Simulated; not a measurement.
**GeH₄O₃···H₂: density, localisation and related maps**

```yaml
atoms:
  - { symbol: Ge, position_ang: [0.4304, -0.0338, -0.2507] }
  - { symbol: H, position_ang: [-1.0017, 0.7255, 3.3708] }
  - { symbol: O, position_ang: [1.2431, -0.2694, -1.8165] }
  - { symbol: H, position_ang: [2.1932, -0.4207, -1.7178] }
  - { symbol: O, position_ang: [-0.9372, 1.0089, -0.6617] }
  - { symbol: H, position_ang: [-0.8783, 1.2924, -1.5855] }
  - { symbol: H, position_ang: [-0.0254, -1.3208, 0.4254] }
  - { symbol: O, position_ang: [1.5114, 0.7630, 0.9101] }
  - { symbol: H, position_ang: [1.6339, 1.7010, 0.7032] }
  - { symbol: H, position_ang: [-0.3726, 0.7838, 2.9804] }
```

Theory: RKS r2SCAN-D4/def2-mTZVP.

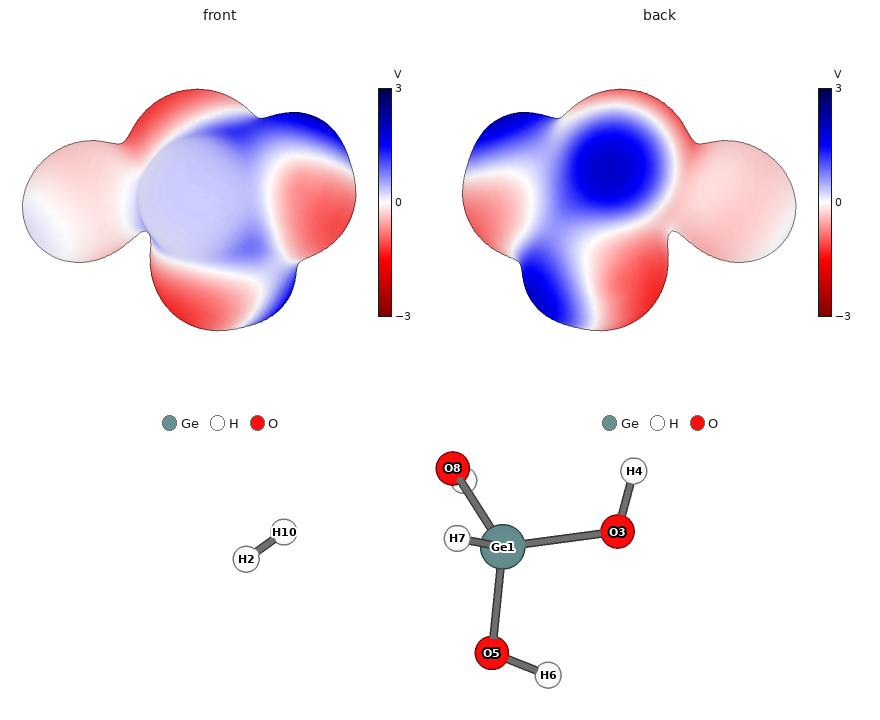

Figure 1. The electrostatic potential painted on the density surface at 0.001 e/bohr³, seen from the front and from behind; red is negative and blue positive. The bare structure is drawn below in the same view.

Q: Describe the electrostatic potential map.

A: The most negative region (about −1.3 V) lies over O5, the most positive (about +2.0 V) over H4 and H9. O5 is a likely acceptor of a hydrogen bond.

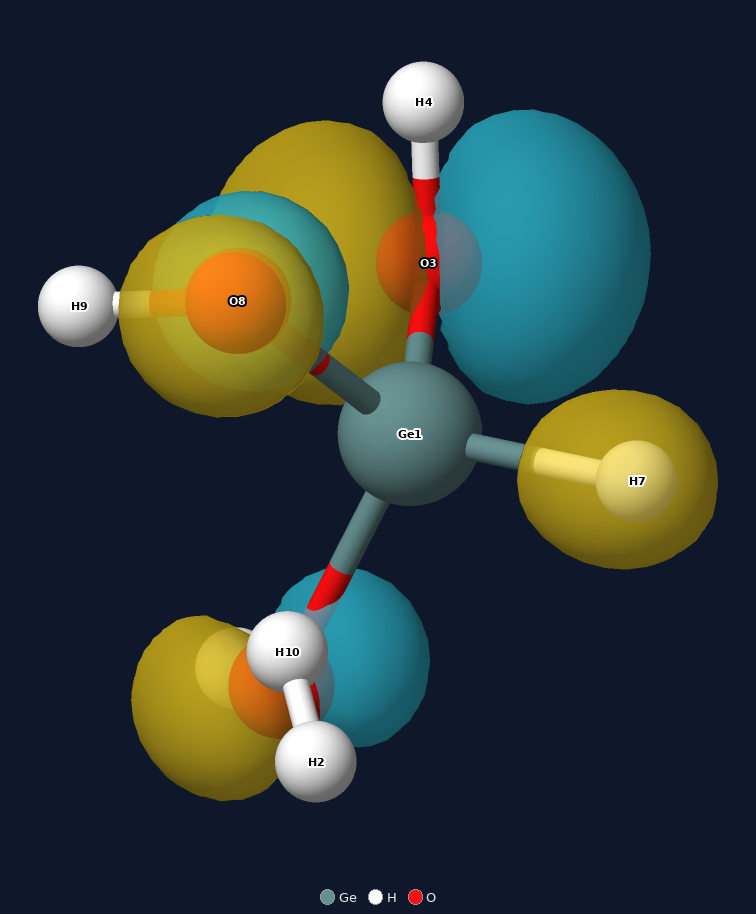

Figure 2. The HOMO−1 at ±0.15 Å⁻³ᐟ² (yellow and cyan are the two phases), seen at an oblique angle.

Q: Where does this orbital lie, and at what energy?

A: It lies mainly on O3 (about 55 %), O8 (about 15 %), O5 (about 10 %) and Ge1 (about 10 %). Its energy is −7.71 eV.

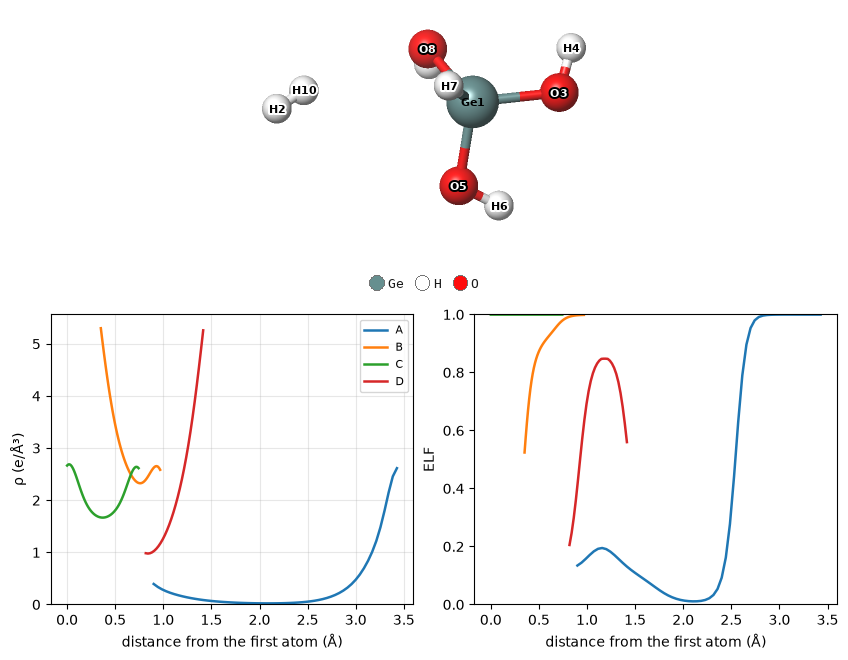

Figure 3. Total electron density and electron localisation function along straight lines between neighbouring atoms. The curves leave out the atomic cores. The structure is drawn too.

Q: Which curve belongs to which contact (Ge–H, Ge–O, H–H and O–H)? The first atom named is at distance zero.

A: Curve A: Ge1···H10 (3.43 Å): the density falls to about 0.02 e/Å³ on the way; the ELF dips to about 0 between them; a weak contact between the two molecules. Curve B: O–H (0.97 Å): ρ at the midpoint is about 3.6 e/Å³; the ELF climbs to about 1 towards the hydrogen, as it does in any bond to H (a covalent bond by its length). Curve C: H–H (0.74 Å): ρ at the midpoint is about 1.7 e/Å³; the ELF is about 1 at the midpoint. Curve D: Ge–O (1.77 Å): the density is about 1 e/Å³ at the midpoint; the ELF peaks at about 0.85 in the valence shell of O, 0.6 Å from its nucleus, and is about 0.35 at the midpoint.

Timing: the r2SCAN-D4/def2-mTZVP relaxation behind this (10 atoms in its input) took 41 s of wall time on 4 threads of Arm Neoverse V2, with a peak memory of 0.19 GiB. Command: `dft run input.yaml --threads 4 --pin off --max-ram 5120MiB --backend cpu --events-out ev --progress --plain --runs-dir out`. The host was shared, and the program was a development build.
